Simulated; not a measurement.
# BiH4: a trial structure relaxed, part 3 of 3

Where does this trial cell of BiH4 go when cell and atoms are let free?

DFT PBE, scalar-relativistic, plane waves, PAW. The steps go on from the part before.

**5. Relaxing again on a mesh for the new cell**

Contents of input.yaml:

```yaml
crystal:
  lattice:
    - [3.0978567048, 0.0, 0.0]
    - [-1.5489283524, 2.6828226036, 0.0]
    - [0.0, 0.0, 6.5714673154]
  atoms:
    - { symbol: Bi, position: [0.0, 0.0, 0.0] }
    - { symbol: H, position: [0.5, 0.0, 0.5] }
    - { symbol: H, position: [0.0, 0.5, 0.5] }
    - { symbol: H, position: [0.5, 0.5, 0.5] }
    - { symbol: H, position: [0.0, 0.0, 0.5] }
basis:
  ecutwfc: 420
kpoints:
  mp_grid: { grid: [15, 15, 6] }
hamiltonian:
  xc: pbe
scf:
  occupations: { method: gaussian, width: 0.1 }
output:
  forces: true
  stress: true
  eigenvalues: true
  write_density: true
  write_potential: true
  elf: true
  volumetric_format: npy
relax:
  adjacent_minimum: "off"
  f_tol: 0.01
  max_steps: 80
  cell: { stress_tol: 0.05 }
```

Launch:

```bash
dft run input.yaml --threads 1 --pin off --max-ram 2048MiB --backend cpu --events-out ev --progress --plain --runs-dir out
```

What it wrote, shortened:

```text
Warning: RAYON_NUM_THREADS=1 ignored (pool sized by the plan → 1); use --threads N
[...]
Pseudopotentials: kind: paw
Pseudopotential: Bi, paw, valence charge 15, recommended cutoff 420 eV (normal), Bi.paw
Pseudopotential: H, paw, valence charge 1, recommended cutoff 420 eV (normal), H.paw
Functional definition: PBE
[...]
Crystal: 5 atoms, lattice volume = 54.615 Å³
[...]
  cell:  # Å, volume = 54.6155 Å³
    - [3.0978567047764725, 0.0, 0.0]
    - [-1.5489283523882362, 2.6828226036203753, 0.0]
    - [0.0, 0.0, 6.5714673154]
  atoms:
    - { symbol: Bi, position: [0.0, 0.0, 0.0] }
    - { symbol: H, position: [0.5, 0.0, 0.5000000000000001] }
    - { symbol: H, position: [0.0, 0.5, 0.5000000000000001] }
    - { symbol: H, position: [0.5, 0.5, 0.5000000000000001] }
    - { symbol: H, position: [0.0, 0.0, 0.5000000000000001] }
```

Run time: 13 s. Hardware: 1 thread of Arm Neoverse V1, shared host; peak memory 0.38 GiB.

Relaxation path:

```csv
step,E - E(step 1) (eV/cell),largest force component (eV/Å),pressure (GPa),volume (Å³)
1,0.0000,0.0000,-0.04,54.62
2,0.0000,0.0000,-0.04,54.62
```

Step 1 is the start. Step 2 repeats the geometry before it on a plane-wave basis chosen anew for that cell, so its energy need not be comparable with the rows above.

|  | before | after | change |
| --- | --- | --- | --- |
| a (Å) | 3.098 | 3.098 | 0.0 % |
| b (Å) | 3.098 | 3.098 | 0.0 % |
| c (Å) | 6.571 | 6.571 | 0.0 % |
| volume (Å³/atom) | 10.92 | 10.92 | 0.0 % |
| shortest distance (Å) | 1.549 | 1.549 | 0.0 % |
| space group (0.01 Å) | P6/mmm | P6/mmm | same |

Forces and stress were held to the start's 24 operations: a distortion of lower symmetry was not tested.

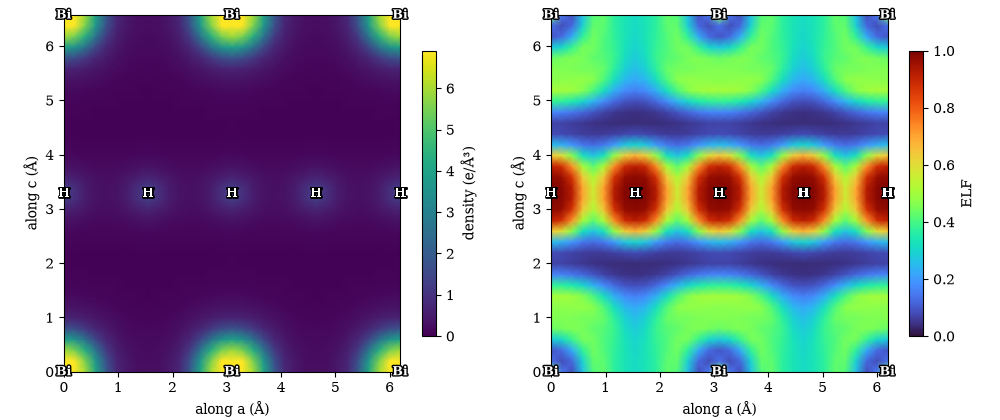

Density (left) and ELF (right) in a lattice plane of the grid's cell (edges 3.10 and 6.57 Å, at 0.000 of the third edge), which holds Bi and H. Only atoms in the plane are labelled; the density scale stops at 6.91 e/Å³. Both are smooth fields of the valence electrons: close to the nuclei they are not physical.

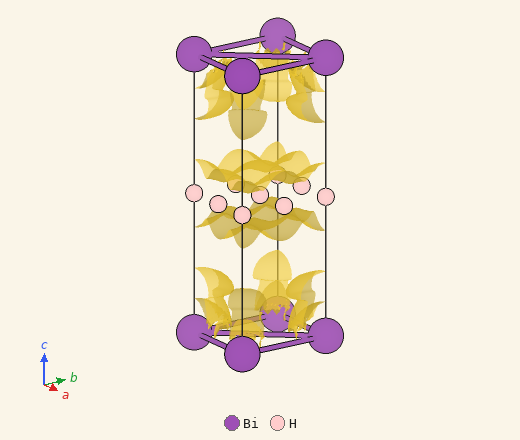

Surface of ELF = 0.44, drawn in one cell.

Maxima of ELF outside the ion cores: 0.99 at H; 0.50 on the Bi–H line, 1.4 Å from Bi.

**6. Variant: lower_state_search off**

Changes to input.yaml since step 5:

```diff
@@ -19,14 +19,6 @@
   occupations: { method: gaussian, width: 0.1 }
+  lower_state_search: "off"
 output:
   forces: true
+  eigenvalues: true
   stress: true
-  eigenvalues: true
-  write_density: true
-  write_potential: true
-  elf: true
-  volumetric_format: npy
-relax:
-  adjacent_minimum: "off"
-  f_tol: 0.01
-  max_steps: 80
-  cell: { stress_tol: 0.05 }
```

Launch:

```bash
dft run input.yaml --threads 1 --pin off --max-ram 2048MiB --backend cpu --events-out ev --progress --plain --runs-dir out
```

What it wrote, shortened:

```text
Warning: RAYON_NUM_THREADS=1 ignored (pool sized by the plan → 1); use --threads N
[...]
[... 4 set-up lines as earlier in the session ...]
[...]
Crystal: 5 atoms, lattice volume = 54.615 Å³
[...]
  atom   5  H      0.00000000     0.00000000     0.00000000
[...]
--- Stress (GPa, compression-positive) ---
       -0.049283       0.000000      -0.000000
        0.000000      -0.049283      -0.000000
       -0.000000      -0.000000      -0.015324
  P = ⅓ Tr σ = -0.0380 GPa (-0.380 kbar)
--- Band table (eV; the first three rows and the last of 108) ---
  k-point 0: bands = ["-16.6570", "-16.6570", "-16.6544", "-16.3234", "-16.3234", "-7.3315", "-4.3699", "2.7733", "12.0370", "12.0937", "12.0937", "12.1968", "12.8892", "14.6789", "14.6789"]
[...]
```

Run time: 4.8 s. Hardware: 1 thread of Arm Neoverse V1, shared host; peak memory 0.35 GiB.

| run | ending | energy change | pressure (GPa) | gap (eV) | force (eV/Å) | cycles | time |
| --- | --- | --- | --- | --- | --- | --- | --- |
| step 5 | converged | 0 | 0.0 | 0.00 | 0.00 | - | 13 s |
| variant | converged | 0.0 meV/atom | 0.0 | 0.00 | 0.00 | 7 | 4.8 s |

The changed input (search for lower states) leaves the energy the same to the digits printed.

**7. Summary of results**

The summary covers parts 1 to 3. Changes of volume or cell count from the first structure of part 1.

| quantity | value |
| --- | --- |
| symmetry at the end (tolerance 0.05 Å) | space group P6/mmm (No. 191) |
| conventional cell | a = 3.098 Å, b = 3.098 Å, c = 6.571 Å, α = 90.00°, β = 90.00°, γ = 120.00° |
| volume | 10.92 Å³/atom |
| energy over the elements (uncorrected; H, N, O, F and Cl as molecules) | +0.96 eV/atom |
| gap on the mesh | none (metal) |

In words: The space group P6/mmm (No. 191) is kept, and the volume per atom grows by 7.9 % from the first guess. The formation energy is positive, so the separate elements lie lower. No finished test with a distortion of lower symmetry is shown, so the end may be a saddle point. Spin-orbit coupling is left out for Bi.
